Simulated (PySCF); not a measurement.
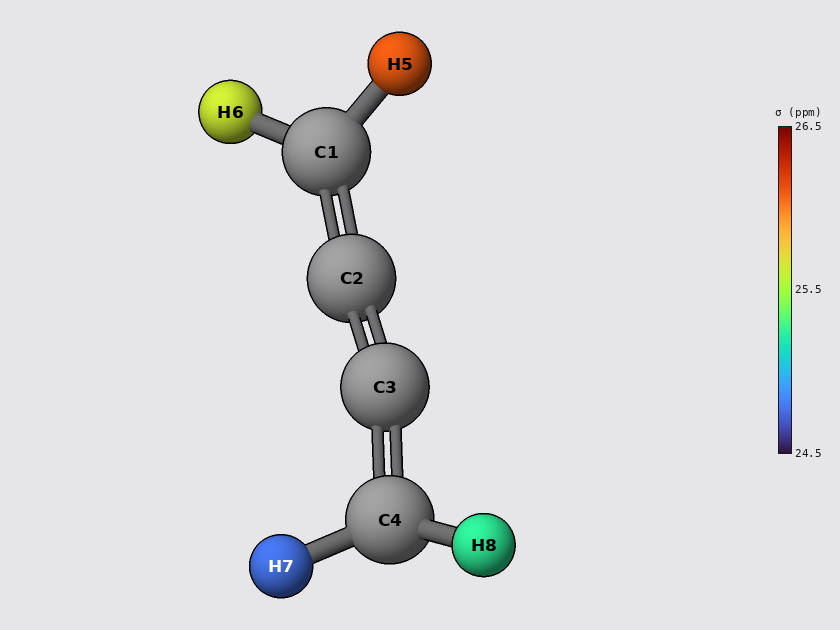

Atoms are coloured by their isotropic NMR shieldings (H only, the others grey). Geometry: a frame of a GFN2-xTB molecular-dynamics simulation, not a minimum. Method: GIAO PBE0/pcSseg-1 NMR shielding, non-relativistic, gas phase (PySCF 2.14.0).

List the isotropic NMR shieldings of the H atoms.

```tsv
atom	σ (ppm)
H5	26.09
H6	25.63
H7	24.78
H8	25.25
```

Run time: the PBE0/pcSseg-1 NMR shielding run behind this (8 atoms in its input) took 9 s (wall time) on one thread (processor not recorded).
